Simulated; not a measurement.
# Amorphous HfO₂ at different densities

Five cells of 84 atoms were melted with the pair potential of Pedone and co-workers (2006) and cooled at 50 K/ps, then relaxed with PBE at fixed density. Hf took the place of Zr after the quench. Neighbours are counted within 2.9 Å of Hf in all cells; bars show the error that counting so few atoms brings.

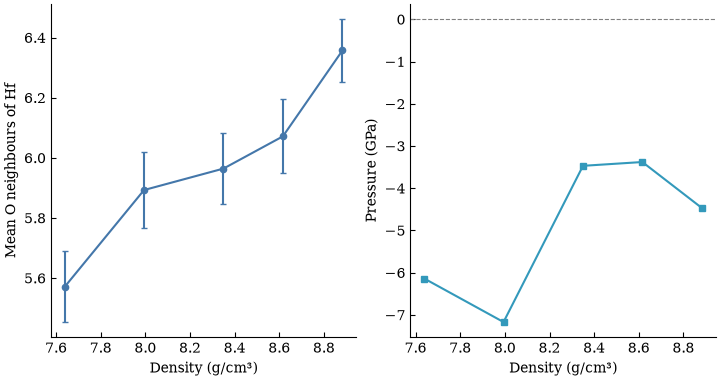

The mean number of O neighbours of a Hf atom rises from 5.57 at 7.639 g/cm³ to 6.36 at 8.883 g/cm³. PBE finds tension in all of these cells, so they would rather be denser.

Unless a measurement is named, the values are calculated.

Run times and hardware (relaxation of atoms, PBE, HfO2, 84 atoms, k-mesh 1×1×1, cutoff 420 eV), on shared hosts:

| hardware | runs | wall time |
| --- | --- | --- |
| 4 threads of Intel Xeon at 2.70GHz | 4 | 2.9 to 8.6 min each |
| 4 threads of Arm Neoverse V1 | 1 | 2.8 min |
